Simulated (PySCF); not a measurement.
## Spin–spin coupling calculation, with input and output: C4H5BrO

System: C4H5BrO, SMILES BrC1=CCOC1.
Method: PBE0/def2-TZVP indirect spin-spin coupling, non-relativistic, gas phase (PySCF 2.14.0).

The geometry comes from this level: GFN2-xTB.

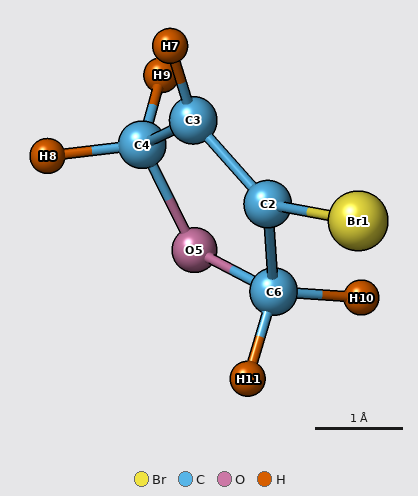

Fig. 1: The structure (ball-and-stick view, seen at a tilt; atoms are numbered from 1 in the order of the input).

## Input file
```
{"job": {"kind": "j", "xc": "PBE0", "basis": "def2-TZVP"}, "charge": 0, "multiplicity": 1}
Br     2.834304    -0.330127    -0.542998
C      1.007507    -0.084693    -0.196430
C      0.339546     1.053828    -0.109532
C     -1.093027     0.739729     0.182969
O     -1.173321    -0.679901     0.256336
C      0.098764    -1.255380     0.027031
H      0.710324     2.054061    -0.221000
H     -1.420848     1.173642     1.137333
H     -1.762771     1.103521    -0.608248
H      0.060345    -1.918716    -0.849025
H      0.404603    -1.853292     0.897601
```

The first line tells a small driver script what to run in PySCF; the rest is the geometry in Å.

Command:
```bash
OMP_NUM_THREADS=1 python <driver script> task.json out
```

## Output
```
coarse grid: 45592 points
cycle   1  E = -2804.2348385244  dE = -1.021e-01  |g| = 6.251e-01  |ddm| = 2.727e+00
cycle   2  E = -2804.1515359071  dE =  8.330e-02  |g| = 9.018e-01  |ddm| = 1.051e+00
cycle   3  E = -2804.2963877701  dE = -1.449e-01  |g| = 1.086e-01  |ddm| = 7.345e-01
cycle   4  E = -2804.2982139133  dE = -1.826e-03  |g| = 3.618e-02  |ddm| = 8.528e-02
cycle   5  E = -2804.2984256087  dE = -2.117e-04  |g| = 1.810e-02  |ddm| = 3.508e-02
cycle   6  E = -2804.2985024108  dE = -7.680e-05  |g| = 3.730e-03  |ddm| = 1.363e-02
cycle   7  E = -2804.2985054058  dE = -2.995e-06  |g| = 7.607e-04  |ddm| = 3.122e-03
final grid: 95976 points
cycle   8  E = -2804.2985370876  dE =  1.431e-07  |g| = 1.139e-03  |ddm| = 3.387e-03
cycle   9  E = -2804.2985366417  dE =  4.459e-07  |g| = 1.763e-03  |ddm| = 2.259e-03
cycle  10  E = -2804.2985374254  dE = -7.837e-07  |g| = 1.142e-04  |ddm| = 1.324e-03
cycle  11  E = -2804.2985374285  dE = -3.049e-09  |g| = 2.230e-05  |ddm| = 9.121e-05
cycle  12  E = -2804.2985374286  dE = -8.959e-11  |g| = 5.222e-06  |ddm| = 1.745e-05
```

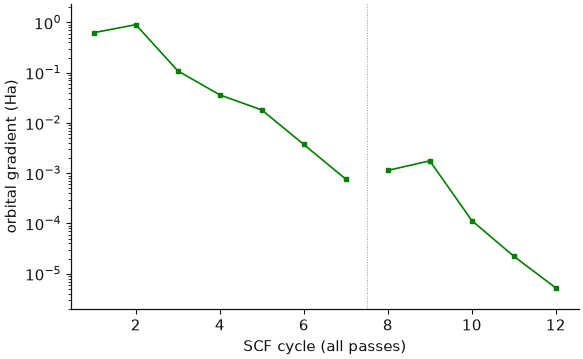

Fig. 2: Convergence of the self-consistent field: orbital gradient against the SCF cycle. The dotted line marks the change from a coarse to the final integration grid. The first 7 cycles use a coarse grid, the final grid takes over at cycle 8, and the field converges after 12 cycles in all.

```
converged SCF energy = -2804.2985374286

Indirect spin-spin couplings (Hz)
  i      j    bonds     total        FC       PSO       DSO        SD
  1 C    2 C    1     82.953    90.252    -7.649     0.350         -
  1 C    3 C    2      8.417     7.997     0.343     0.076         -
  1 C    4 O    2      3.087     2.795     0.330    -0.038         -
  1 C    5 C    1     43.059    44.336    -1.657     0.380         -
  1 C    6 H    2     -2.244    -1.172    -0.887    -0.184         -
  1 C    7 H    3      7.214     7.246     0.170    -0.201         -
  1 C    8 H    3      7.156     7.188     0.169    -0.200         -
  1 C    9 H    2     -6.629    -6.783    -0.104     0.257         -
  1 C   10 H    2     -6.638    -6.791    -0.104     0.257         -
  2 C    3 C    1     37.365    38.886    -1.796     0.274         -
  2 C    4 O    2      0.996     0.612     0.392    -0.008         -
  2 C    5 C    2      7.794     7.942    -0.181     0.033         -
  2 C    6 H    1    165.583   164.436     0.081     1.066         -
  2 C    7 H    2     -5.061    -4.988    -0.042    -0.030         -
  2 C    8 H    2     -5.040    -4.969    -0.041    -0.031         -
  2 C    9 H    3      4.309     4.428     0.197    -0.316         -
  2 C   10 H    3      4.316     4.435     0.198    -0.317         -
  3 C    4 O    1     26.123    27.318    -1.057    -0.138         -
  3 C    5 C    2      0.098     0.451    -0.347    -0.006         -
  3 C    6 H    2     10.099    10.246     0.058    -0.205         -
  3 C    7 H    1    139.145   137.928     0.194     1.022         -
  3 C    8 H    1    139.185   137.969     0.194     1.022         -
  3 C    9 H    3      0.816     0.928     0.278    -0.390         -
  3 C   10 H    3      0.890     1.002     0.280    -0.392         -
  4 O    5 C    1     28.047    28.633    -0.440    -0.146         -
  4 O    6 H    3     -1.283    -1.353    -0.209     0.279         -
  4 O    7 H    2     -8.630    -8.074    -0.622     0.066         -
  4 O    8 H    2     -8.600    -8.046    -0.621     0.066         -
  4 O    9 H    2     -8.781    -8.288    -0.541     0.048         -
  4 O   10 H    2     -8.829    -8.334    -0.543     0.048         -
  5 C    6 H    3      6.898     6.979     0.396    -0.477         -
  5 C    7 H    3      0.333     0.435     0.290    -0.393         -
  5 C    8 H    3      0.285     0.387     0.289    -0.391         -
  5 C    9 H    1    141.347   140.046     0.125     1.177         -
  5 C   10 H    1    141.466   140.166     0.124     1.177         -
  6 H    7 H    3      2.592     2.539     0.741    -0.688         -
  6 H    8 H    3      2.583     2.531     0.744    -0.692         -
  6 H    9 H    4     -3.234    -2.878     1.494    -1.850         -
  6 H   10 H    4     -3.224    -2.867     1.495    -1.852         -
  7 H    8 H    2    -13.056   -12.885     1.851    -2.022         -
  7 H    9 H    4      7.698     8.031     1.895    -2.228         -
  7 H   10 H    4      4.995     5.076     0.894    -0.975         -
  8 H    9 H    4      5.069     5.148     0.885    -0.964         -
  8 H   10 H    4      7.698     8.031     1.895    -2.228         -
  9 H   10 H    2    -12.441   -12.620     1.718    -1.538         -
```

## Summary

```json
{"quantity": "outcome", "value": "converged"}
{"quantity": "total energy", "value": "−2804.298537 hartree"}
{"quantity": "HOMO", "value": "−6.96 eV"}
{"quantity": "LUMO", "value": "−0.13 eV"}
{"quantity": "dipole moment", "value": "1.10 D"}
{"quantity": "hardware", "value": "1 CPU thread, shared host"}
{"quantity": "wall time", "value": "56 s"}
{"quantity": "peak memory", "value": "1.1 GiB"}
```

## Remarks

Settings chosen away from the usual ones: PBE0/def2-TZVP. Spin–orbit coupling is left out, which matters for the heavy atoms.

Hardware: one thread of Arm Neoverse N1. The machine was shared with other jobs.
